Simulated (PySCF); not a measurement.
# C3H5N2P (SMILES Cc1[nH]ncp1): what the fields show

Input

```
{"job": {"kind": "nmr", "xc": "PBE0", "basis": "pcSseg-1"}, "charge": 0, "multiplicity": 1}
C     -1.738404    -0.175061    -0.095081
C     -0.250655    -0.212705    -0.084329
N      0.444037     0.877312     0.302465
N      1.762471     0.790372     0.300168
C      2.126025    -0.398446    -0.096196
P      0.820463    -1.508683    -0.502491
H     -2.128758    -0.105071     0.921379
H     -2.099133     0.686918    -0.657158
H     -2.129266    -1.079861    -0.552000
H      0.022546     1.751095     0.588413
H      3.176099    -0.623198    -0.151133
```

Launched as:

```sh
OMP_NUM_THREADS=1 python probes_run.py task.json out
```

Geometry: GFN2-xTB.

All numbers below come from PySCF, PBE0/pcSseg-1, SCF density, gas phase, non-relativistic.

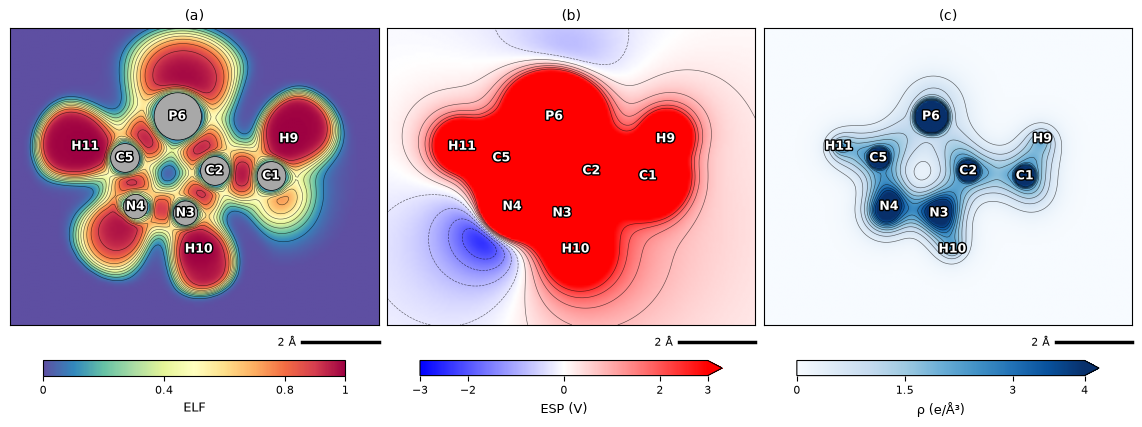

Figure 1. (a) electron localisation function; (b) molecular electrostatic potential; (c) electron density on the plane of atoms N4, N3 and H10. Grey discs cover the atomic cores in the ELF map.

Question: What do the fields say about this system?

Answer: The section cuts through C, N, P and H sites. C–N (1.30 Å): ρ at the midpoint is about 2.6 e/Å³; the ELF peaks at about 0.90 between the atoms: a covalent bond. N–N (1.32 Å): ρ at the midpoint is about 2.6 e/Å³; the ELF peaks at about 0.90 between the atoms, as expected for localised, covalent bonding. C–C (1.49 Å): ρ at the midpoint is about 1.7 e/Å³; the ELF peaks at about 0.95 between the atoms (localised, covalent bonding). C–P (1.73 Å): the density is about 1.3 e/Å³ at the midpoint; the ELF peaks at about 0.95 between the atoms: localised, covalent bonding. N–H (1.01 Å): ρ at the midpoint is about 3 e/Å³; the ELF climbs to about 1 towards the hydrogen, as it does in any bond to H (an ordinary covalent bond to hydrogen). The ELF also peaks beside N4 and P6, away from the bonds: lone-pair regions. In this plane, outside the dense part of the molecule, the potential is most negative (−2.4 V) near N4.

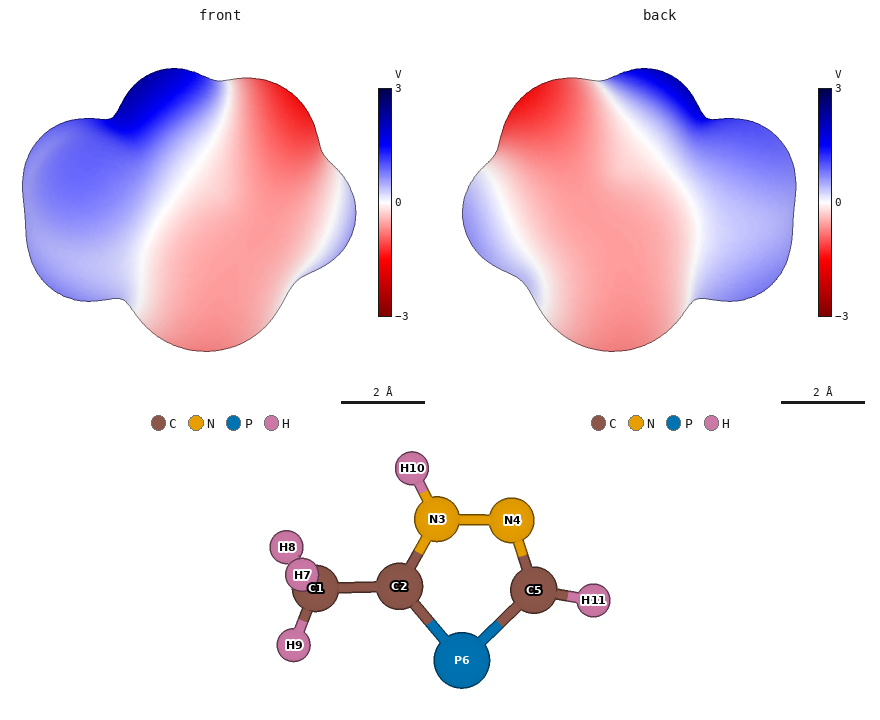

Figure 2. The molecular electrostatic potential painted on the density surface at 0.001 e/bohr³, seen from the front and from behind; the colour scale runs from red (negative) to blue (positive). The bare structure is drawn below in the same view.

Question: Where is the surface potential most negative and most positive?

Answer: The most negative region (about −1.4 V) lies over N4, the most positive (about +2.1 V) over H10. N4 is a likely acceptor of a hydrogen bond.

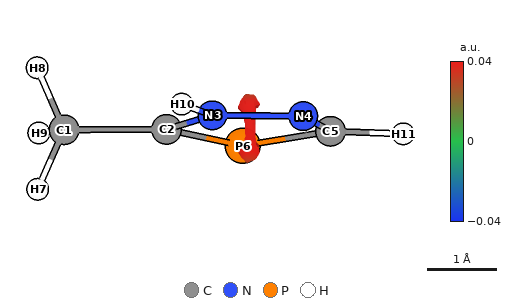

Figure 3. Non-covalent interaction (NCI) plot: the surface where the reduced density gradient is 0.5, for densities under 0.05 a.u., coloured by sign(λ₂)ρ; seen from one side.

Question: Identify the weak interactions.

Answer: Inside the ring or cage of C2, N3, N4, C5 and P6: steric crowding (red).

The PBE0/pcSseg-1 NMR shielding run behind this (11 atoms in its input) took 23 s of wall time on one thread of Arm Neoverse N1, with a peak memory of 0.63 GiB. The host was shared, so the time is rough.
